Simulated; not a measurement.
## CH₇BFN: geometry relaxation (part 1 of 2)

System: CH₇BFN.
Method: RKS PBE/6-31G*.

The input holds or restrains some coordinates. It belongs to a series of runs on one base structure; here: pulled along the bonds that form and break, towards end B.

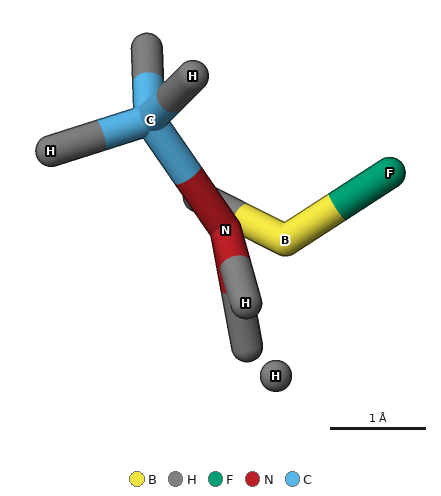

The input geometry (stick view, seen at a tilt).

**The input**
```yaml
crystal:
  periodic: [false, false, false]
  atoms:
    - { symbol: B, position_ang: [0.0, 0.0, 0.0] }
    - { symbol: H, position_ang: [0.0, 0.0, 1.54] }
    - { symbol: F, position_ang: [1.1431, 0.0, -0.66] }
    - { symbol: H, position_ang: [-1.0305, 0.0, -0.595] }
    - { symbol: "N", position_ang: [0.0829, 1.7537, 0.5833] }
    - { symbol: H, position_ang: [0.4765, 1.9752, 1.5423] }
    - { symbol: C, position_ang: [-0.397, 2.8399, -0.283] }
    - { symbol: H, position_ang: [-0.6674, 2.4284, -1.2779] }
    - { symbol: H, position_ang: [-1.2899, 3.3132, 0.1762] }
    - { symbol: H, position_ang: [0.4035, 3.5996, -0.4026] }
    - { symbol: H, position_ang: [0.0424, 0.8968, 1.5631] }
basis:
  gaussian: { orbitals: "6-31G*" }
hamiltonian:
  xc: pbe
relax:
  f_tol: 0.15
  max_steps: 25
  restrain:
    - { distance: [0, 4], at: 1.55, k: 30.0 }
    - { distance: [10, 1], at: 0.66, k: 30.0 }
    - { distance: [0, 1], at: 2.39, k: 30.0 }
    - { distance: [10, 4], at: 2.26, k: 30.0 }
output:
  orbitals: {}
```

Run on 1 thread of INTEL XEON PLATINUM @ 2.30GHz (Emerald Rapids), 24 GiB of memory available, shared host.

Command:
```bash
dft run input.yaml --threads 1 --pin off --max-ram 2048MiB --backend cpu --events-out ev --progress --plain --runs-dir out
```

**The program's output**
```
The last accepted step is kept in [file] (removed where the run ends without a failure and the disk answers)
Engine: dft, x86_64-unknown-linux-gnu
Functional definition: PBE
  parameter kappa = 0.804
  parameter beta = 0.06672455060314922
  exchange = pbe_x(kappa = kappa, mu = beta*pi^2/3)
  correlation = pbe_c(beta = beta)
936 factors; their error is unknown
mean field evaluation 1: about -6015.0153 eV, gradient 6.3e1 eV
mean field evaluation 2: about -5958.9671 eV, gradient 1.4e2 eV
mean field evaluation 4: about -6023.2472 eV, gradient 1.2e1 eV
mean field evaluation 8: about -6023.5260 eV, gradient 1.1e-1 eV
mean field evaluation 16: about -6023.4661 eV, gradient 2.3e-3 eV
mean field -6023.46606894 eV, -221.3582951816 hartree, gradient 6.2e-5 eV, S^2 0.000000; 0 other end points of the search recorded, 0 dependent functions left out
the calculation of the forces begins
reference -6023.46609171 eV, -221.3582960185 hartree; 17, 17 occupied and 57, 57 virtual orbitals, 936 factors
relax step   1: F+E_penalty+E_count = -6023.46606894 eV  Δ(F+E_penalty+E_count) = +0.000e0 eV  max|allowed force component| = 4.785e0 eV/Å  E_restraint = 26.79654310 eV  max|allowed force component, restraints' pulls added| = 2.730e1 eV/Å  Δτ_max = 0.0000 Å  (29 SCF iters, accepted)
  distance B 0 - N 4 = 1.8500 Å
  distance H 10 - H 1 = 0.8981 Å
  distance B 0 - H 1 = 1.5400 Å
  distance H 10 - N 4 = 1.3023 Å
these checks for a lower state are left out or cut short: starts, cluster_reference, orbital_swaps, neighbouring_geometries, increment
936 factors; their error is unknown
mean field -6024.37495241 eV, -221.3916960329 hartree, gradient 2.3e-5 eV, S^2 0.000000; 0 other end points of the search recorded, 0 dependent functions left out
[... from here on the field's lines of each further geometry are left out, up to the last ...]
relax step   2: F+E_penalty+E_count = -6024.37495241 eV  Δ(F+E_penalty+E_count) = -9.089e-1 eV  max|allowed force component| = 6.061e0 eV/Å  E_restraint = 12.11946657 eV  max|allowed force component, restraints' pulls added| = 1.680e1 eV/Å  Δτ_max = 0.1947 Å  (34 SCF iters, accepted)
relax step   3: F+E_penalty+E_count = -6025.42251610 eV  Δ(F+E_penalty+E_count) = -1.048e0 eV  max|allowed force component| = 5.736e0 eV/Å  E_restraint = 3.42399759 eV  max|allowed force component, restraints' pulls added| = 9.600e0 eV/Å  Δτ_max = 0.1949 Å  (37 SCF iters, accepted)
relax step   4: F+E_penalty+E_count = -6026.66144752 eV  Δ(F+E_penalty+E_count) = -1.239e0 eV  max|allowed force component| = 3.431e0 eV/Å  E_restraint = 0.32072473 eV  max|allowed force component, restraints' pulls added| = 3.666e0 eV/Å  Δτ_max = 0.1950 Å  (33 SCF iters, accepted)
relax step   5: F+E_penalty+E_count = -6027.33786212 eV  Δ(F+E_penalty+E_count) = -6.764e-1 eV  max|allowed force component| = 2.932e0 eV/Å  E_restraint = 0.14021711 eV  max|allowed force component, restraints' pulls added| = 1.971e0 eV/Å  Δτ_max = 0.1927 Å  (34 SCF iters, accepted)
relax step   6: F+E_penalty+E_count = -6027.56221125 eV  Δ(F+E_penalty+E_count) = -2.243e-1 eV  max|allowed force component| = 2.127e0 eV/Å  E_restraint = 0.15503353 eV  max|allowed force component, restraints' pulls added| = 1.207e0 eV/Å  Δτ_max = 0.2000 Å  (35 SCF iters, accepted)
relax step   7: F+E_penalty+E_count = -6027.73395854 eV  Δ(F+E_penalty+E_count) = -1.717e-1 eV  max|allowed force component| = 2.113e0 eV/Å  E_restraint = 0.13378477 eV  max|allowed force component, restraints' pulls added| = 1.062e0 eV/Å  Δτ_max = 0.1955 Å  (36 SCF iters, accepted)
relax step   8: F+E_penalty+E_count = -6027.90198611 eV  Δ(F+E_penalty+E_count) = -1.680e-1 eV  max|allowed force component| = 2.142e0 eV/Å  E_restraint = 0.12989763 eV  max|allowed force component, restraints' pulls added| = 8.789e-1 eV/Å  Δτ_max = 0.1999 Å  (27 SCF iters, accepted)
relax step   9: F+E_penalty+E_count = -6028.05257695 eV  Δ(F+E_penalty+E_count) = -1.506e-1 eV  max|allowed force component| = 2.137e0 eV/Å  E_restraint = 0.13554736 eV  max|allowed force component, restraints' pulls added| = 3.846e-1 eV/Å  Δτ_max = 0.2000 Å  (28 SCF iters, accepted)
relax step  10: F+E_penalty+E_count = -6028.08942344 eV  Δ(F+E_penalty+E_count) = -3.685e-2 eV  max|allowed force component| = 2.251e0 eV/Å  E_restraint = 0.13460993 eV  max|allowed force component, restraints' pulls added| = 2.921e-1 eV/Å  Δτ_max = 0.2000 Å  (28 SCF iters, accepted)
relax step  11: F+E_penalty+E_count = -6028.13341287 eV  Δ(F+E_penalty+E_count) = -4.399e-2 eV  max|allowed force component| = 2.281e0 eV/Å  E_restraint = 0.20813721 eV  max|allowed force component, restraints' pulls added| = 2.329e0 eV/Å  Δτ_max = 0.1955 Å  (30 SCF iters, rejected (line search))
relax step  12: F+E_penalty+E_count = -6028.10593399 eV  Δ(F+E_penalty+E_count) = -1.651e-2 eV  max|allowed force component| = 2.324e0 eV/Å  E_restraint = 0.13582179 eV  max|allowed force component, restraints' pulls added| = 1.746e-1 eV/Å  Δτ_max = 0.0978 Å  (29 SCF iters, accepted)
relax step  13: F+E_penalty+E_count = -6028.11918205 eV  Δ(F+E_penalty+E_count) = -1.325e-2 eV  max|allowed force component| = 2.349e0 eV/Å  E_restraint = 0.14159746 eV  max|allowed force component, restraints' pulls added| = 3.838e-1 eV/Å  Δτ_max = 0.0950 Å  (30 SCF iters, accepted)
relax step  14: F+E_penalty+E_count = -6028.11796929 eV  Δ(F+E_penalty+E_count) = +1.213e-3 eV  max|allowed force component| = 2.307e0 eV/Å  E_restraint = 0.13243821 eV  max|allowed force component, restraints' pulls added| = 1.491e-1 eV/Å  Δτ_max = 0.1213 Å  (30 SCF iters, accepted)
relax step  15: F+E_penalty+E_count = -6028.14984974 eV  Δ(F+E_penalty+E_count) = -3.188e-2 eV  max|allowed force component| = 2.155e0 eV/Å  E_restraint = 0.26149969 eV  max|allowed force component, restraints' pulls added| = 3.190e0 eV/Å  Δτ_max = 0.1951 Å  (30 SCF iters, rejected (line search))
relax step  16: F+E_penalty+E_count = -6028.13831616 eV  Δ(F+E_penalty+E_count) = -2.035e-2 eV  max|allowed force component| = 2.247e0 eV/Å  E_restraint = 0.16403395 eV  max|allowed force component, restraints' pulls added| = 1.230e0 eV/Å  Δτ_max = 0.0967 Å  (30 SCF iters, rejected (line search))
relax step  17: F+E_penalty+E_count = -6028.12556243 eV  Δ(F+E_penalty+E_count) = -7.593e-3 eV  max|allowed force component| = 2.255e0 eV/Å  E_restraint = 0.13867878 eV  max|allowed force component, restraints' pulls added| = 3.531e-1 eV/Å  Δτ_max = 0.0479 Å  (30 SCF iters, accepted)
the calculation of the forces begins
reference -6028.12171587 eV, -221.5293870504 hartree; 17, 17 occupied and 57, 57 virtual orbitals, 936 factors
relax step  18: F+E_penalty+E_count = -6028.12169266 eV  Δ(F+E_penalty+E_count) = +3.870e-3 eV  max|allowed force component| = 2.261e0 eV/Å  E_restraint = 0.13189038 eV  max|allowed force component, restraints' pulls added| = 6.539e-2 eV/Å  Δτ_max = 0.0732 Å  (30 SCF iters, accepted)
  distance B 0 - N 4 = 1.4748 Å
  distance H 10 - H 1 = 0.7132 Å
  distance B 0 - H 1 = 2.4029 Å
  distance H 10 - N 4 = 2.2721 Å
936 factors; their error is unknown
mean field evaluation 160: about -6028.1217 eV, gradient 1.3e-3 eV
```

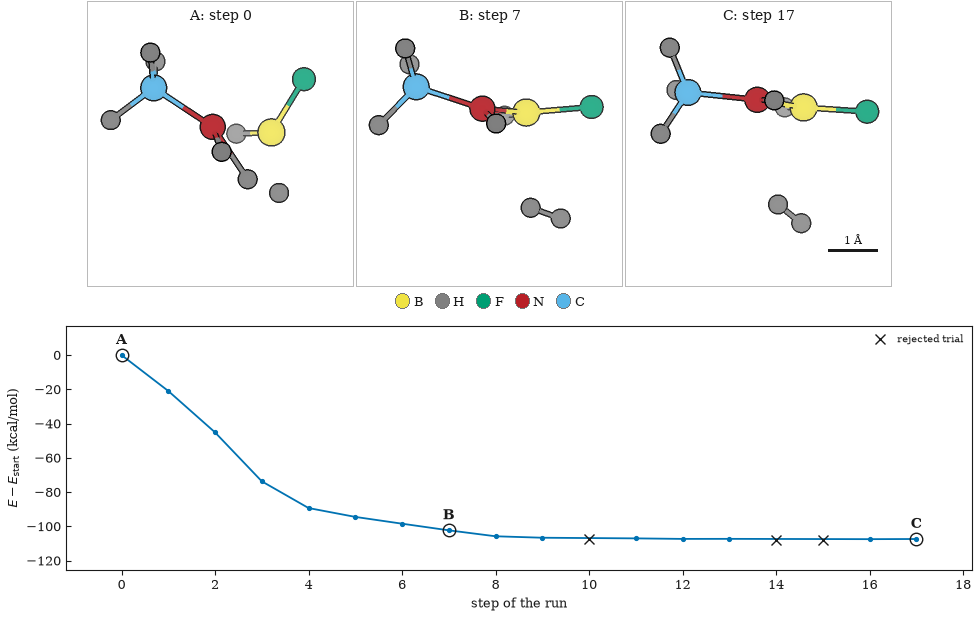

Frames of the restrained relaxation (ball-and-stick view, seen at a tilt) above the curves, on which the letters mark them (the first geometry is step 0 here and step 1 in the log).

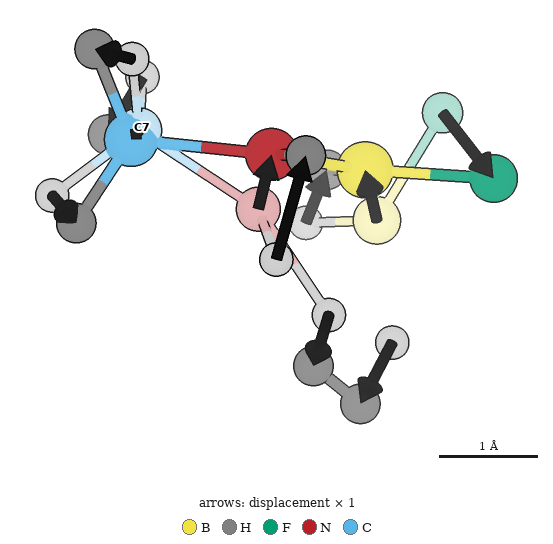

Start (faint) and end (solid) with the displacements as black arrows, at true length (ball-and-stick view, seen at a tilt). The two geometries are laid on each other by the best rigid fit. The largest move after the best rigid fit is that of H6, 1.11 Å. Largest moves by element: H 1.11 Å, F 0.90 Å, B 0.62 Å, N 0.58 Å, C 0.13 Å. Among the contacts that change: N5–H11 1.302 → 2.272 Å, B1–N5 1.850 → 1.475 Å, H2–H11 0.898 → 0.713 Å, N5–H6 1.060 → 1.021 Å. Among the angles that change: H6–N5–C7 120.0° → 115.9°, N5–C7–H9 109.5° → 112.4°, N5–C7–H10 109.5° → 112.2°. Over 17 geometry steps the energy falls by 107.4 kcal/mol. Largest force component: 4.8 eV/Å at the start, 2.3 eV/Å at the end. The line search rejected the trial steps at points 10, 14, 15 (counted from 0) and went back. (Atoms are counted from 1 in the order of the input.)

```
mean field -6028.12169266 eV, -221.5293861976 hartree, gradient 2.5e-5 eV, S^2 0.000000; 1 other end points of the search recorded, 0 dependent functions left out
the calculation of the forces begins
reference -6028.12171587 eV, -221.5293870504 hartree; 17, 17 occupied and 57, 57 virtual orbitals, 936 factors
Total energy: -6028.12171587 eV, -221.5293870504 hartree
Atom 0 at     0.342618     0.429992    -0.264758 Å, force     0.356686     2.261274     0.241983 eV/Å
Atom 1 at    -0.644439    -0.145983     1.849034 Å, force    -0.339863    -1.617509     0.712819 eV/Å
Atom 2 at     1.326834    -0.427256     0.057432 Å, force    -0.000106    -0.005208     0.004035 eV/Å
Atom 3 at    -0.604683     0.061719    -0.912343 Å, force     0.006359    -0.004130     0.012980 eV/Å
Atom 4 at     0.460737     1.846206     0.129590 Å, force    -0.003065    -1.951952    -0.824349 eV/Å
Atom 5 at     1.265450     2.137233     0.685746 Å, force     0.000888     0.000941    -0.008993 eV/Å
Atom 6 at    -0.500087     2.886124    -0.188084 Å, force    -0.063988    -0.065391    -0.011269 eV/Å
Atom 7 at    -1.283428     2.452501    -0.831080 Å, force     0.001152     0.041504     0.004941 eV/Å
Atom 8 at    -0.994704     3.295263     0.714872 Å, force     0.015273     0.009104     0.006124 eV/Å
Atom 9 at    -0.038335     3.728142    -0.735624 Å, force     0.018429     0.019696    -0.014269 eV/Å
Atom 10 at    -0.566366     0.542860     1.681614 Å, force     0.008235     1.311671    -0.124002 eV/Å
Dipole moment:    -0.052230     0.413451     0.072521 e Å
```

**Trajectory as extended XYZ (Å, eV, eV/Å), 18 frames, from step=1 to step=18**
```
11
Properties=species:S:1:pos:R:3:forces:R:3 step=1 energy=-6023.46607
B     0.0000    0.0000    0.0000    1.0240   4.7849   1.9021
H     0.0000    0.0000    1.5400    0.2092  -2.6101  -0.2126
F     1.1431    0.0000   -0.6600    0.9963  -1.8608  -0.6058
H    -1.0305    0.0000   -0.5950   -0.6357  -0.8151   0.5354
N     0.0829    1.7537    0.5833    0.3632  -0.4617  -0.7674
H     0.4765    1.9752    1.5423    0.9729   1.7539  -1.4281
C    -0.3970    2.8399   -0.2830   -0.1529   0.2418   1.4461
H    -0.6674    2.4284   -1.2779    0.1067  -0.1007   0.3654
H    -1.2899    3.3132    0.1762   -0.0503   0.3009  -0.4425
H     0.4035    3.5996   -0.4026   -0.2312   0.0284  -0.1448
H     0.0424    0.8968    1.5631   -2.6023  -1.2616  -0.6478
11
Properties=species:S:1:pos:R:3:forces:R:3 step=2 energy=-6024.37495
B     0.0075    0.1212   -0.1061    1.0083   6.0613   1.3478
H     0.0028   -0.0166    1.7244    0.1937  -2.1242   0.3749
F     1.1715   -0.0224   -0.6865    0.7437  -1.8682  -0.4779
H    -1.0453   -0.0083   -0.6034   -0.7946  -1.1752   0.2437
N     0.1066    1.7819    0.4756    0.6814  -2.2348   1.5386
H     0.4780    1.9882    1.4963   -0.3834   0.3859  -2.7136
C    -0.4041    2.8598   -0.2907    0.3398   0.1686   0.2124
H    -0.6677    2.4304   -1.2764   -0.1151   0.3226  -0.0433
H    -1.2936    3.3181    0.1735   -0.3051   0.3686  -0.2542
H     0.4017    3.6047   -0.4060   -0.2573   0.5407  -0.4087
H     0.0063    0.7499    1.6857   -1.1114  -0.4453   0.1804
11
Properties=species:S:1:pos:R:3:forces:R:3 step=3 energy=-6025.42252
B     0.0162    0.2817   -0.2148    0.4658   5.7357   0.8320
H     0.0019   -0.0581    1.8680    0.1630  -3.6599   0.7488
F     1.1871   -0.0501   -0.6943    0.5333  -1.8303  -0.1648
H    -1.0575   -0.0289   -0.6010   -0.2699  -0.9354  -0.0101
N     0.1395    1.8071    0.3749    1.5291  -4.0969   3.6992
H     0.4589    1.9805    1.4458   -0.6826  -0.0603  -3.4192
C    -0.4015    2.8708   -0.3017   -0.5475   1.0278  -0.8823
H    -0.6715    2.4386   -1.2819   -0.2502   0.6794  -0.3631
H    -1.2961    3.3206    0.1703   -0.2831   0.3494  -0.1479
H     0.3975    3.6168   -0.4156   -0.2370   0.7839  -0.5487
H    -0.0110    0.6279    1.8367   -0.4210   2.0067   0.2560
11
Properties=species:S:1:pos:R:3:forces:R:3 step=4 energy=-6026.66145
B     0.0289    0.4522   -0.3031    0.8654   2.2041   0.7924
H     0.0019   -0.1503    1.9739    0.1990  -3.4314   0.3063
F     1.1958   -0.1049   -0.6732   -0.5496  -0.7600   0.1892
H    -1.0531   -0.0435   -0.5941    0.4985   0.1157  -0.1526
N     0.1917    1.8208    0.3341    0.4637  -3.2632   1.3585
H     0.4391    1.9695    1.3321    0.1858  -0.0894  -1.1189
C    -0.4058    2.8873   -0.3149   -0.6305   1.1709  -0.9638
H    -0.6830    2.4685   -1.2989   -0.2855   0.7421  -0.3245
H    -1.3042    3.3320    0.1660   -0.0694   0.1084  -0.0462
H     0.3821    3.6473   -0.4384   -0.3447   0.6685  -0.4964
H    -0.0298    0.5278    2.0030   -0.3327   2.5345   0.4559
11
Properties=species:S:1:pos:R:3:forces:R:3 step=5 energy=-6027.33786
B     0.0884    0.4692   -0.2462   -1.2434   2.9323   0.3447
H     0.0270   -0.3056    2.0460    0.3514  -1.4746   0.2718
F     1.1362   -0.2228   -0.5455    1.9708  -1.6609   0.1033
H    -0.9587    0.0406   -0.6490   -0.2892   0.1034  -0.1061
N     0.2407    1.8368    0.3206   -0.5880  -1.8605  -1.1235
H     0.5935    2.0205    1.2367    0.7024   0.2436   0.5200
C    -0.4276    2.9174   -0.3413   -0.2965   0.6687  -0.3922
H    -0.7657    2.5699   -1.3392   -0.0449   0.0991   0.1839
H    -1.3129    3.3482    0.1801    0.0825  -0.0682   0.0431
H     0.2929    3.7437   -0.5363   -0.2213  -0.0106  -0.0049
H    -0.1503    0.3889    2.0604   -0.4237   1.0279   0.1600
```

The PBE/6-31G* relaxation behind this (11 atoms in its input) took 27 s of wall time on one thread of Intel Xeon Platinum 8581C (Emerald Rapids). The machine was shared with other jobs. The program was a development build.
